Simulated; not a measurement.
# (GaN)3(MgO)1 [0001] superlattice, started as wurtzite: from the cell to its phonons

Task: relax (GaN)3(MgO)1 [0001] superlattice, started as wurtzite, then find its harmonic phonons.

Main program and level: unnamed code; DFT PBE, scalar-relativistic, plane waves, PAW.

The structure was built from a prototype and need not be the compound's stable phase.

## Step 1: The structure

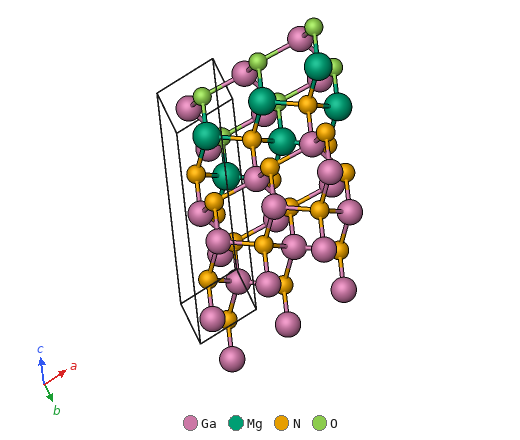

The starting structure, seen from a free direction (gallium pink, magnesium teal, nitrogen orange, oxygen green). 3×2×1 cells are drawn. Some periodic images of atoms are drawn too.

## Step 2: Coarse relaxation

The start is far from rest, so a relaxation with loose tolerances brings it close first.

Input file input.yaml:

```yaml
crystal:
  lattice:
    - [3.2125, 0.0, 0.0]
    - [-1.60625, 2.78211, 0.0]
    - [0.0, 0.0, 10.335]
  atoms:
    - { symbol: Ga, position: [0.333333, 0.666667, 0.0] }
    - { symbol: Ga, position: [0.666667, 0.333333, 0.25] }
    - { symbol: Ga, position: [0.333333, 0.666667, 0.5] }
    - { symbol: Mg, position: [0.666667, 0.333333, 0.75] }
    - { symbol: "N", position: [0.333333, 0.666667, 0.1875] }
    - { symbol: "N", position: [0.666667, 0.333333, 0.4375] }
    - { symbol: "N", position: [0.333333, 0.666667, 0.6875] }
    - { symbol: O, position: [0.666667, 0.333333, 0.9375] }
kpoints:
  mp_grid: { grid: [9, 9, 2] }
hamiltonian:
  xc: pbe
scf:
  occupations: { method: gaussian, width: 0.1 }
output:
  forces: true
  stress: true
  eigenvalues: true
relax:
  adjacent_minimum: "off"
  f_tol: 0.05
  max_steps: 80
  cell: { stress_tol: 0.5 }
```

The run is started by

```
> dft run input.yaml --threads 8 --pin off --max-ram 14336MiB --backend cpu --events-out ev --progress --plain --runs-dir out
```

Numbers of over 12 decimals in the logs are rounded to 6 here.

The program printed:

```text
[...]
atoms:
    - { symbol: Ga, position: [0.333333, 0.666667, 0.00346582] }
    - { symbol: Ga, position: [0.666667, 0.333333, 0.254408] }
    - { symbol: Ga, position: [0.333333, 0.666667, 0.505521] }
    - { symbol: Mg, position: [0.666667, 0.333333, 0.734273] }
    - { symbol: N, position: [0.333333, 0.666667, 0.185314] }
    - { symbol: N, position: [0.666667, 0.333333, 0.436051] }
    - { symbol: N, position: [0.333333, 0.666667, 0.685624] }
    - { symbol: O, position: [0.666667, 0.333333, 0.945344] }
[key lines of the parts left out:]
SCF converged after 6 iterations
Free energy (F): -14995.203889 eV
Fermi energy:    9.188738 eV
P = ⅓ Tr σ = 0.3307 GPa (3.307 kbar)
```

Run time: 11 s. Hardware: 8 threads of Arm Neoverse V2, shared host; peak memory 0.53 GiB; 81 s of CPU time.

Step by step:

```csv
step,energy less that of the first step (eV),largest force component (eV/Å),pressure (GPa),volume (Å³)
1,0.0000,1.9579,9.32,92.37
2,-0.2850,1.2827,3.61,95.27
3,-0.4209,0.4008,0.45,97.49
4,-0.4319,0.2144,-0.02,97.97
5,-0.4344,0.1552,-0.08,98.32
6,-0.4359,0.0250,-0.01,98.22
7*,-0.4592,0.0243,0.33,98.22
```

Relaxation steps marked * repeat the geometry before them on a plane-wave basis chosen anew for their cell, so energy and pressure can jump there.

Forces are held to the 6 operations that the run works with; a distortion that breaks them can't arise in this run.

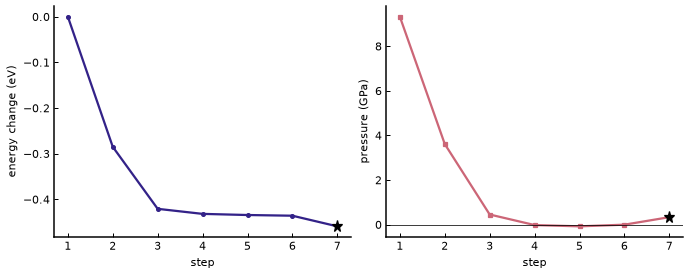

Energy and pressure along the relaxation. Stars mark steps on a basis chosen anew.

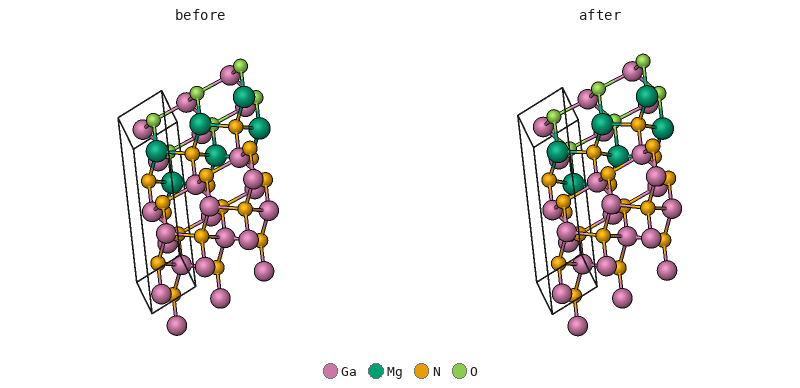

The structure before and after the relaxation, drawn at the same scale.

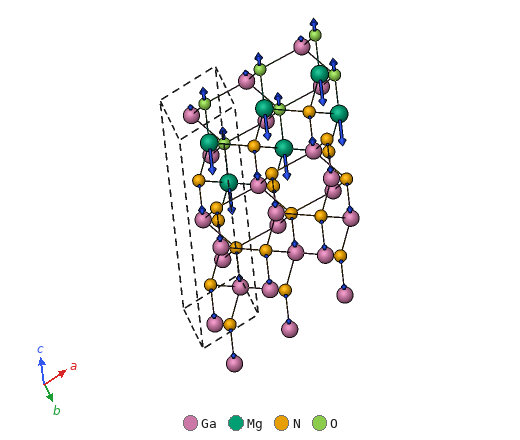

Displacements in the relaxation, exaggerated, measured against the changing cell; the longest in the cell stands for 0.16 Å. 3×2×1 cells are drawn. Some periodic images of atoms are drawn too.

```csv
"conventional cell, symmetrised",before,after,change
a (Å),3.213,3.290,+2.4 %
b (Å),3.213,3.290,+2.4 %
c (Å),10.335,10.481,+1.4 %
volume (Å³/atom),11.55,12.28,+6.3 %
```

The atoms that moved most (Å, as changes of fractional coordinates times the final cell):

```csv
atom,dx,dy,dz,length
Mg4,0.000,0.000,-0.165,0.165
O8,0.000,0.000,0.082,0.082
Ga3,0.000,0.000,0.058,0.058
Ga2,0.000,0.000,0.046,0.046
Ga1,0.000,0.000,0.036,0.036
N5,0.000,0.000,-0.023,0.023
N7,0.000,0.000,-0.020,0.020
N6,0.000,0.000,-0.015,0.015
```

Numbers from this step:

```yaml
pressure: 0.3307 GPa
volume_per_atom: 12.28 Å³
gap_on_the_k_mesh: 0 eV
```

In this step the volume went from 11.55 to 12.28 Å³/atom.

## Step 3: Relaxation

The cell and atoms are relaxed, since residual forces and stress would shift the frequencies.

Input file input.yaml:

```yaml
crystal:
  lattice:
    - [3.2896010052, 0.0, 0.0]
    - [-1.6448005026, 2.8488780388, 0.0]
    - [0.0, 0.0, 10.4808176482]
  atoms:
    - { symbol: Ga, position: [0.3333333333, 0.6666666667, 0.003465817] }
    - { symbol: Ga, position: [0.6666666667, 0.3333333333, 0.2544075277] }
    - { symbol: Ga, position: [0.3333333333, 0.6666666667, 0.5055212161] }
    - { symbol: Mg, position: [0.6666666667, 0.3333333333, 0.7342730491] }
    - { symbol: "N", position: [0.3333333333, 0.6666666667, 0.1853142054] }
    - { symbol: "N", position: [0.6666666667, 0.3333333333, 0.4360505386] }
    - { symbol: "N", position: [0.3333333333, 0.6666666667, 0.6856240471] }
    - { symbol: O, position: [0.6666666667, 0.3333333333, 0.9453435991] }
kpoints:
  mp_grid: { grid: [12, 12, 4] }
hamiltonian:
  xc: pbe
scf:
  occupations: { method: gaussian, width: 0.1 }
output:
  forces: true
  stress: true
  eigenvalues: true
  write_density: true
  write_potential: true
  elf: true
  volumetric_format: npy
relax:
  adjacent_minimum: "off"
  f_tol: 0.005
  max_steps: 80
  cell: { stress_tol: 0.05 }
```

The program printed:

```text
[...]
Crystal: 8 atoms, lattice volume = 98.223 Å³
Basis set: ecut = 420 eV, 1967 PW (Γ), exchange–correlation on 48×48×144 points (8 copies of the dense FFT grid, shifted against one another)
Bands: 43, of which v1, the nominal top of the filled ones, is band 35 counted from 1 (34 counted from 0)
Symmetry: 6 space group operations
[...]
k-points: 69 of 576 (time reversal used)
[...]
SCF iter   1: F=—  HF=-14995.235664 eV  |F-HF|=—  |Δ(HF+E_count)|=         —  Δρ=8.10e-3  dr2=2.95e-1  ethr=1.77e-3  ⟨swp⟩=6.0  Hψ=12520  notcnv=0  defer=13
[...]
SCF iter   9: F=-14995.198913 eV  HF=-14995.198913 eV  |F-HF|=1.19e-8  |Δ(HF+E_count)|=   4.27e-9  Δρ=4.61e-6  dr2=2.41e-8  ethr=1.43e-10  ⟨swp⟩=12.8  Hψ=19750  notcnv=0
SCF 1 converged in 9 iterations: F = -14995.198913 eV  dr2 = 2.41e-8
[...]
relax step   1: F+E_penalty+E_count = -14995.19891316 eV  Δ(F+E_penalty+E_count) = +0.000e0 eV  max|allowed force component| = 3.201e-2 eV/Å  Δτ_max = 0.0000 Å  P = +0.346 GPa  Ω = 98.223 Å³  (9 SCF iters, dr2 threshold 1.00e-7 eV, accepted)
Crystal: 8 atoms, lattice volume = 98.351 Å³
[...]
SCF iter   5: F=-14995.198837 eV  HF=-14995.198837 eV  |F-HF|=7.78e-8  |Δ(HF+E_count)|=   1.02e-7  Δρ=1.16e-5  dr2=1.17e-7  ethr=4.85e-10  ⟨swp⟩=9.2  Hψ=20592  notcnv=0
SCF 2 converged in 5 iterations: F = -14995.198837 eV  dr2 = 1.17e-7
relax step   2: F+E_penalty+E_count = -14995.19883660 eV  Δ(F+E_penalty+E_count) = +7.656e-5 eV  max|allowed force component| = 2.244e-2 eV/Å  Δτ_max = 0.0016 Å  P = +0.142 GPa  Ω = 98.351 Å³  energy of the carried Pulay correction = -3.776e-4 eV  (5 SCF iters, dr2 threshold 3.40e-7 eV, accepted)
Crystal: 8 atoms, lattice volume = 98.450 Å³
[...]
SCF iter   6: F=-14995.198637 eV  HF=-14995.198637 eV  |F-HF|=1.99e-9  |Δ(HF+E_count)|=   7.09e-9  Δρ=4.61e-6  dr2=1.19e-8  ethr=7.88e-11  ⟨swp⟩=8.0  Hψ=17656  notcnv=0
SCF 3 converged in 6 iterations: F = -14995.198637 eV  dr2 = 1.19e-8
relax step   3: F+E_penalty+E_count = -14995.19863673 eV  Δ(F+E_penalty+E_count) = +1.999e-4 eV  max|allowed force component| = 7.944e-3 eV/Å  Δτ_max = 0.0022 Å  P = -0.033 GPa  Ω = 98.450 Å³  energy of the carried Pulay correction = -6.674e-4 eV  (6 SCF iters, dr2 threshold 5.52e-8 eV, accepted)
[...]
relax step   4: F+E_penalty+E_count = -14995.19872100 eV  Δ(F+E_penalty+E_count) = -8.427e-5 eV  max|allowed force component| = 9.369e-3 eV/Å  Δτ_max = 0.0010 Å  P = -0.008 GPa  Ω = 98.425 Å³  energy of the carried Pulay correction = -5.922e-4 eV  (6 SCF iters, dr2 threshold 3.94e-9 eV, accepted)
[...]
relax step   5: F+E_penalty+E_count = -14995.19875601 eV  Δ(F+E_penalty+E_count) = -3.501e-5 eV  max|allowed force component| = 2.871e-3 eV/Å  Δτ_max = 0.0009 Å  P = -0.003 GPa  Ω = 98.415 Å³  energy of the carried Pulay correction = -5.624e-4 eV  (6 SCF iters, dr2 threshold 5.49e-9 eV, accepted)
[...]
SCF iter   6: F=-14995.199491 eV  HF=-14995.199491 eV  |F-HF|=3.64e-12  |Δ(HF+E_count)|=  1.31e-10  Δρ=1.49e-7  dr2=1.50e-11  ethr=1.00e-12  ⟨swp⟩=6.3  Hψ=14917  notcnv=0
SCF 6 converged in 6 iterations: F = -14995.199491 eV  dr2 = 1.50e-11
relax step   6: F+E_penalty+E_count = -14995.19949104 eV  Δ(F+E_penalty+E_count) = -7.350e-4 eV  max|allowed force component| = 2.792e-3 eV/Å  Δτ_max = 0.0000 Å  P = +0.005 GPa  Ω = 98.415 Å³  stress off target by 5.31e-3 GPa  SCF on the basis re-selected at this cell (its energy is not comparable with the rows above)  (6 SCF iters)
[...]
SCF converged after 6 iterations
Free energy (F): -14995.199491 eV
[...]
Internal energy: -14995.189118 eV  (E = F + TS)
E sigma→0 (E₀):  -14995.194304 eV
Entropy (-TS):   -0.010373 eV (-1.297 meV/atom)
Fermi energy:    9.151447 eV
[...]
--- Forces (eV/Å), atoms counted from 1 ---
  atom   1  Ga     0.00000000    -0.00000000    -0.00278959
  atom   2  Ga     0.00000000     0.00000000     0.00175952
  atom   3  Ga    -0.00000000    -0.00000000    -0.00278447
  atom   4  Mg     0.00000000     0.00000000    -0.00002872
  atom   5  N      0.00000000    -0.00000000    -0.00031384
  atom   6  N     -0.00000000     0.00000000     0.00278635
  atom   7  N      0.00000000     0.00000000     0.00043801
  atom   8  O     -0.00000000    -0.00000000     0.00089112
  max |Σ_I F_I| component: 4.16e-5 eV/Å
--- Stress (GPa, compression-positive) ---
        0.004919       0.000000       0.000000
        0.000000       0.004919       0.000000
        0.000000       0.000000       0.005314
  P = ⅓ Tr σ = 0.0051 GPa (0.051 kbar)
--- Band table (eV; the first three rows and the last of 69) ---
  k-point 0: bands = [... 31 lower, 7.8098, 7.8987, 7.8987, 9.2278, 9.2278, 10.7509, 11.7813, 14.1785, ... 4 higher]
  k-point 1: bands = [... 31 lower, 7.8985, 7.8985, 8.4896, 9.2282, 9.2282, 10.6186, 11.7399, 14.2974, ... 4 higher]
  k-point 2: bands = [... 31 lower, 7.8983, 7.8983, 8.8712, 9.2286, 9.2286, 10.4485, 11.7064, 14.4221, ... 4 higher]
  k-point 68: bands = [... 31 lower, 5.7048, 7.2124, 7.2817, 7.5320, 12.4478, 12.6570, 14.2702, 14.3833, ... 4 higher]
--- Relaxed structure (5 steps of the walk, 5 accepted, 1 SCFs on fresh bases) ---
[...]
cell:  # Å, volume = 98.4146 Å³
    - [3.294238, 0.0, 0]
    - [-1.647119, 2.852894, 0]
    - [0, 0, 10.471736]
  atoms:
    - { symbol: Ga, position: [0.333333, 0.666667, 0.00302525] }
    - { symbol: Ga, position: [0.666667, 0.333333, 0.254174] }
    - { symbol: Ga, position: [0.333333, 0.666667, 0.505691] }
    - { symbol: Mg, position: [0.666667, 0.333333, 0.734124] }
    - { symbol: N, position: [0.333333, 0.666667, 0.185288] }
    - { symbol: N, position: [0.666667, 0.333333, 0.436135] }
    - { symbol: N, position: [0.333333, 0.666667, 0.686146] }
    - { symbol: O, position: [0.666667, 0.333333, 0.945417] }
```

Wall time 25 s (8 threads); peak memory 0.67 GiB.

The steps of the relaxation:

```csv
step,energy less that of the first step (eV),largest force component (eV/Å),pressure (GPa),volume (Å³)
1,0.0000,0.0320,0.35,98.22
2,0.0001,0.0224,0.14,98.35
3,0.0003,0.0079,-0.03,98.45
4,0.0002,0.0094,-0.01,98.42
5,0.0002,0.0029,0.00,98.41
6*,-0.0006,0.0028,0.01,98.41
```

Relaxation steps marked * repeat the geometry before them on a plane-wave basis chosen anew for their cell, so energy and pressure can jump there.

Forces are held to the 6 operations that the run works with; a distortion that breaks them can't arise in this run.

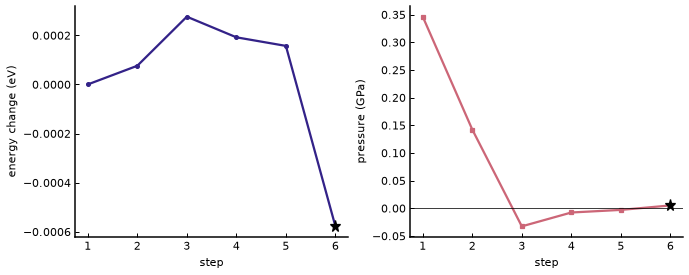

Energy and pressure along the relaxation. Stars mark steps on a basis chosen anew.

```csv
"conventional cell, symmetrised",before,after,change
a (Å),3.290,3.294,+0.1 %
b (Å),3.290,3.294,+0.1 %
c (Å),10.481,10.472,-0.1 %
volume (Å³/atom),12.28,12.30,+0.2 %
```

Numbers from this step:

```
pressure        : 0.005050 GPa
volume per atom : 12.30 Å³
```

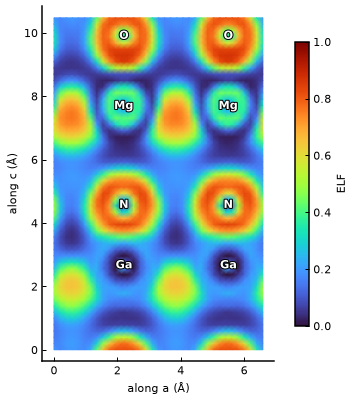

ELF in the ac plane at fractional y = 0.333, with atoms of Ga and Mg and N and O within 0.2 Å of it. It is the smooth field of the valence electrons, not physical close to the nuclei.

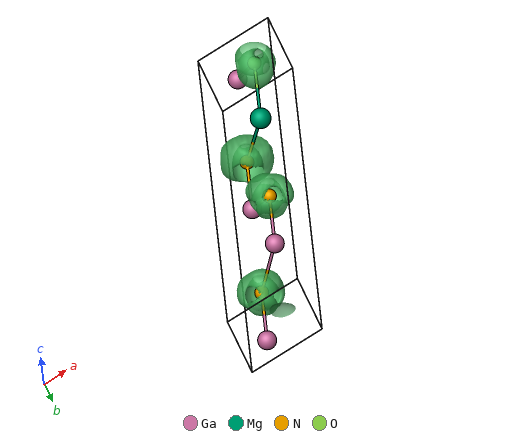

Surface of ELF = 0.79.

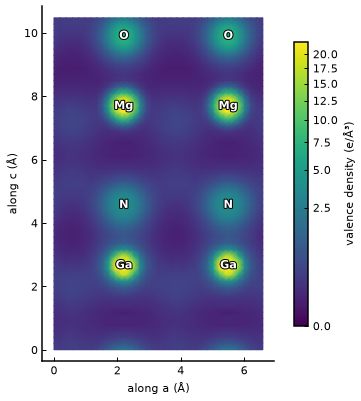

Valence density in the ac plane at fractional y = 0.333, with atoms of Ga and Mg and N and O within 0.2 Å of it. It is the smooth field of the valence electrons, not physical close to the nuclei. The colour scale is stretched toward low values.

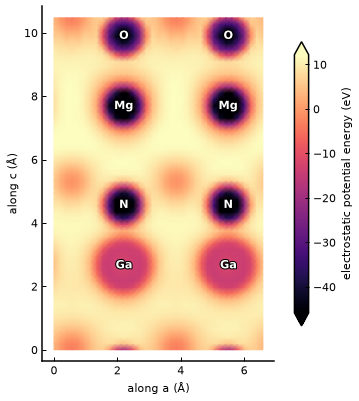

Electrostatic potential energy in the ac plane at fractional y = 0.333, with atoms of Ga and Mg and N and O within 0.2 Å of it. With pseudopotentials it is smooth inside the atoms' cores, unlike the true potential.

In this step the volume went from 12.28 to 12.30 Å³/atom.

## Step 4: Relaxing to small forces for the phonons

Phonons need a cell at rest on their own settings, so the relaxation is repeated with tight tolerances on forces and stress, using the mesh and the filling of the phonon run that follows.

Input file input.yaml:

```yaml
crystal:
  lattice:
    - [3.2942383906, 0.0, 0.0]
    - [-1.6471191953, 2.8528941324, 0.0]
    - [0.0, 0.0, 10.4717358144]
  atoms:
    - { symbol: Ga, position: [0.3333333333, 0.6666666667, 0.0030252503] }
    - { symbol: Ga, position: [0.6666666667, 0.3333333333, 0.2541742666] }
    - { symbol: Ga, position: [0.3333333333, 0.6666666667, 0.5056910473] }
    - { symbol: Mg, position: [0.6666666667, 0.3333333333, 0.7341244692] }
    - { symbol: "N", position: [0.3333333333, 0.6666666667, 0.1852875073] }
    - { symbol: "N", position: [0.6666666667, 0.3333333333, 0.4361347293] }
    - { symbol: "N", position: [0.3333333333, 0.6666666667, 0.6861457941] }
    - { symbol: O, position: [0.6666666667, 0.3333333333, 0.9454169361] }
kpoints:
  mp_grid: { grid: [12, 12, 4] }
hamiltonian:
  xc: pbe
scf:
  occupations: { method: methfessel_paxton, width: 0.15 }
output:
  forces: true
  stress: true
  eigenvalues: true
relax:
  adjacent_minimum: "off"
  f_tol: 0.001
  max_steps: 60
  cell: { stress_tol: 0.01 }
```

The program printed:

```text
[...]
Crystal: 8 atoms, lattice volume = 98.415 Å³
Basis set: ecut = 420 eV, 1967 PW (Γ), exchange–correlation on 48×48×144 points (8 copies of the dense FFT grid, shifted against one another)
Bands: 43, of which v1, the nominal top of the filled ones, is band 35 counted from 1 (34 counted from 0)
Symmetry: 6 space group operations
[...]
k-points: 69 of 576 (time reversal used)
[...]
atoms:
    - { symbol: Ga, position: [0.333333, 0.666667, 0.00292984] }
    - { symbol: Ga, position: [0.666667, 0.333333, 0.254170] }
    - { symbol: Ga, position: [0.333333, 0.666667, 0.505736] }
    - { symbol: Mg, position: [0.666667, 0.333333, 0.734093] }
    - { symbol: N, position: [0.333333, 0.666667, 0.185239] }
    - { symbol: N, position: [0.666667, 0.333333, 0.436176] }
    - { symbol: N, position: [0.333333, 0.666667, 0.686243] }
    - { symbol: O, position: [0.666667, 0.333333, 0.945413] }
[key lines of the parts left out:]
SCF converged after 8 iterations
Free energy (F): -14995.194631 eV
Fermi energy:    9.147513 eV
P = ⅓ Tr σ = 0.0001 GPa (0.001 kbar)
```

The job ended after 23 s (8 threads; peak memory 0.67 GiB; 2.9 min of CPU time).

Little changed from the start: no atom moved by 0.005 Å and no cell edge by 0.1 %.

This step gave:

```yaml
pressure: 5.61e-5 GPa
```

The largest force component left is 0.36 meV/Å and the pressure is 0.000 GPa, within the tolerances set. The cell now holds 12.30 Å³/atom.

(Part 1 of 2 ends here.)

[Logs are printed without paths, hosts, clocks, repeated set-up lines and the standing remarks that a program may print on its own settings, such as how far it seeks lower states.]

[Hosts, paths, dates, database ids (printed as entryN), source tags and the programs' standing remarks are cut or masked in the printed files.]
